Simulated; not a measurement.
# Calculations on CH₈OSi

**1. Relaxation**

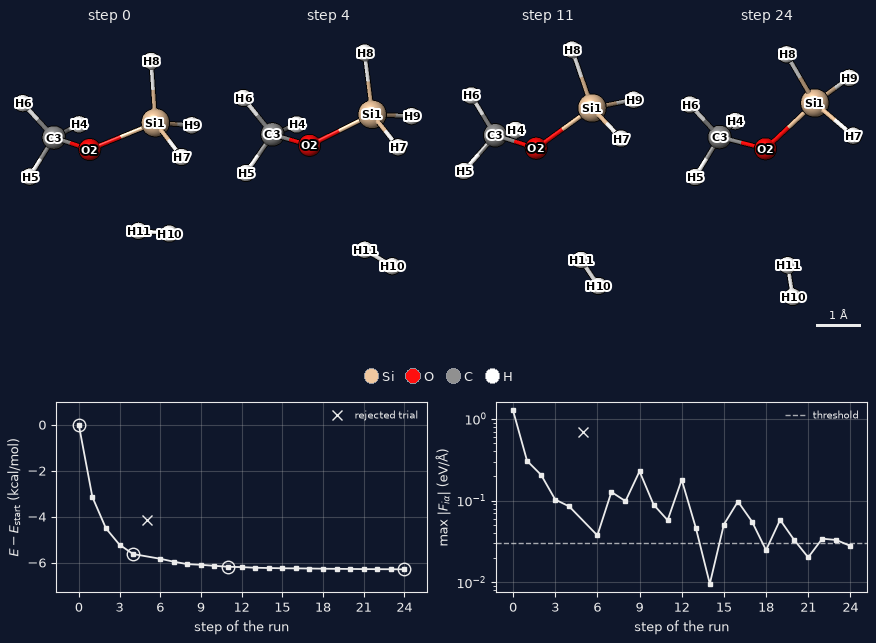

Frames of a relaxation of CH8OSi, marked on the history of the run. The picture is a ball-and-stick view, seen at a tilt.

The run was meant to prepare an end point of a later path (reaction) calculation, from a guessed geometry; whether the relaxed structure still is that end point isn't judged here.

Theory: RHF/def2-SVP.

Input file:
```yaml
crystal:
  periodic: [false, false, false]
  atoms:
    - { symbol: Si, position_ang: [-0.152056, 0.161404, 0.13752] }
    - { symbol: O, position_ang: [-0.102866, 0.098936, 1.799267] }
    - { symbol: C, position_ang: [-1.128293, -0.240224, 2.679186] }
    - { symbol: H, position_ang: [-1.856933, -0.911372, 2.213178] }
    - { symbol: H, position_ang: [-0.699515, -0.754981, 3.537527] }
    - { symbol: H, position_ang: [-1.655223, 0.643772, 3.039024] }
    - { symbol: H, position_ang: [1.226, 0.285098, -0.367008] }
    - { symbol: H, position_ang: [-0.94023, 1.334316, -0.316955] }
    - { symbol: H, position_ang: [-0.805254, -1.063232, -0.380892] }
    - { symbol: H, position_ang: [1.293186, -1.982493, 0.819546] }
    - { symbol: H, position_ang: [1.146186, -1.703223, 1.456007] }
basis:
  gaussian: { orbitals: def2-SVP }
hamiltonian:
  xc: hf
relax:
  f_tol: 0.03
  max_steps: 50
```

Command:
```bash
dft run input.yaml --threads 1 --pin off --max-ram 2048MiB --backend cpu --events-out ev --progress --plain --runs-dir out
```

> What happens along the run?

H10 moves most after the best rigid fit: 1.65 Å. Largest moves by element: H 1.65 Å, O 0.50 Å, Si 0.46 Å, C 0.20 Å. Among the contacts that change: H10–H11 0.710 → 0.747 Å, Si1–O2 1.664 → 1.649 Å. Among other motions, groups turn about O2–C3 by about 35°. After 23 accepted moves (24 points after the start) the energy has fallen by 6.29 kcal/mol. The largest force component goes from 1.3 to 0.028 eV/Å. The line search rejected the trial step at point 5 of the run, counted from 0. The forces were under the threshold at step 14 (counted from 0), but the run went on from there. The run took 33 s on 1 thread of Arm Neoverse V1, on a shared host, peak memory 0.14 GiB. From step 0 to 4: H10 moves most (0.78 Å), energy −5.62 kcal/mol. From step 4 to 11: H10 moves most (0.53 Å), energy −0.56 kcal/mol. From step 11 to 24: H atoms move most (0.57 Å), energy −0.11 kcal/mol.

Limits of the set-up: the start holds two separate molecules, 2.2 Å apart at their closest, whose relative position is a soft coordinate and is computed without a dispersion correction; Hartree-Fock leaves out electron correlation.

**2. Relaxation**

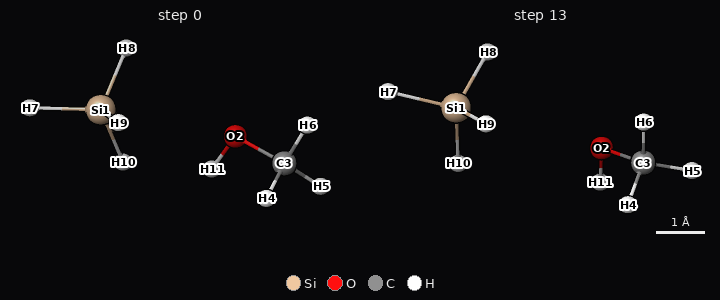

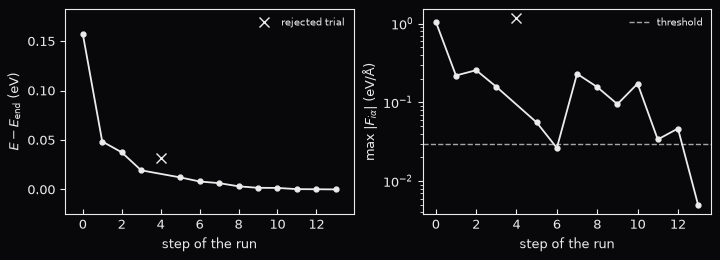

First and last geometry of a relaxation of CH8OSi, with the history of the run. The picture is a ball-and-stick view, seen from a free direction.

The run was meant to prepare an end point of a later path (reaction) calculation, from a guessed geometry; whether the relaxed structure still is that end point isn't judged here.

Method: RHF/def2-SVP.

Input
```yaml
crystal:
  periodic: [false, false, false]
  atoms:
    - { symbol: Si, position_ang: [0.436255, -0.183385, -0.544248] }
    - { symbol: O, position_ang: [-0.295006, -0.032943, 2.244755] }
    - { symbol: C, position_ang: [-1.294555, -0.524224, 3.085762] }
    - { symbol: H, position_ang: [-1.709598, -1.472252, 2.727336] }
    - { symbol: H, position_ang: [-0.934578, -0.66559, 4.110724] }
    - { symbol: H, position_ang: [-2.098828, 0.208437, 3.110221] }
    - { symbol: H, position_ang: [1.06698, -0.447065, -1.864974] }
    - { symbol: H, position_ang: [0.478761, 1.268422, -0.283333] }
    - { symbol: H, position_ang: [-0.95296, -0.690748, -0.587739] }
    - { symbol: H, position_ang: [1.20747, -0.91676, 0.46898] }
    - { symbol: H, position_ang: [0.421059, -0.675893, 2.148916] }
basis:
  gaussian: { orbitals: def2-SVP }
hamiltonian:
  xc: hf
relax:
  f_tol: 0.03
  max_steps: 50
```

Command:
```bash
dft run input.yaml --threads 1 --pin off --max-ram 2048MiB --backend cpu --events-out ev --progress --plain --runs-dir out
```

> Did the run converge, and what did it change?

It converged. The atom that moves furthest after the best rigid fit is H11 (0.76 Å). Largest moves by element: H 0.76 Å, O 0.37 Å, Si 0.11 Å, C 0.05 Å. Among the contacts that change: O2–H11 0.967 → 0.944 Å, Si1–H10 1.469 → 1.481 Å. After 12 accepted moves (13 points after the start) the energy has fallen by 0.158 eV. Largest force component: 1.1 eV/Å at the start, 0.005 eV/Å at the end. The line search rejected the trial step at point 4 of the run, counted from 0. The forces were under the threshold at step 6 (counted from 0), but the run went on from there. The run took 19 s on 1 thread of Arm Neoverse V1, with other jobs on the host, peak memory 0.14 GiB.

Limits of the set-up: Hartree-Fock leaves out electron correlation.

**3. Path**

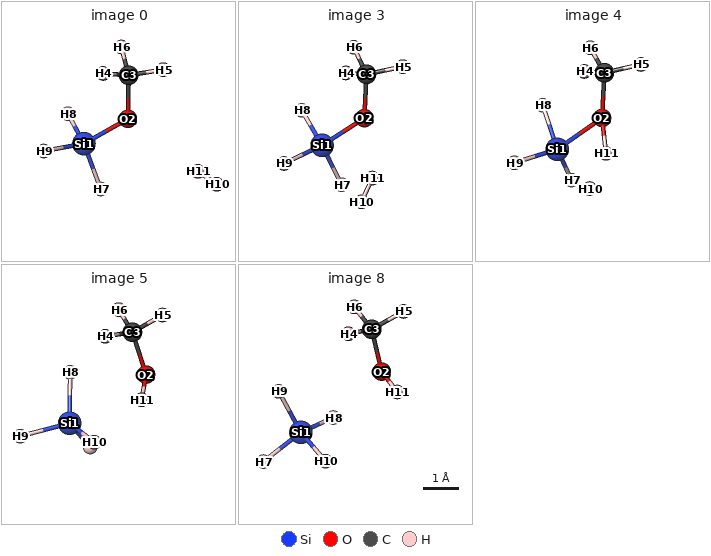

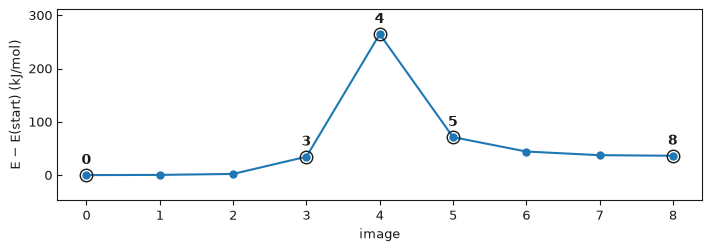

NEB run on CH₈OSi, made up at the start of CH₆OSi and H₂. Images are numbered from 0 (start) to 8 (end). A ball-and-stick model, seen at a tilt.

Computed with RHF/def2-SVP. Run with 7 movable images; climbing image; force threshold 0.05 eV/Å; iteration limit 60; starting path through a guess of the saddle point.

Q: Describe the mechanism and the energy profile.

A: Breaking: H10–H11 (0.75 → 1.13 at the top → 3.01 Å), Si1–O2 (1.65 → 1.82 at the top → 3.21 Å). Forming: O2–H11 (2.73 → 1.11 at the top → 0.94 Å), Si1–H10 (4.56 → 1.85 at the top → 1.48 Å). Forward barrier 264.5 kJ/mol, backward barrier 228.3 kJ/mol, with image 4 at the top; the reaction energy is +36.3 kJ/mol. The band is converged.

Limits of the set-up: the start holds two separate molecules, 2.7 Å apart at their closest, whose relative position is a soft coordinate and is computed without a dispersion correction; Hartree-Fock leaves out electron correlation.
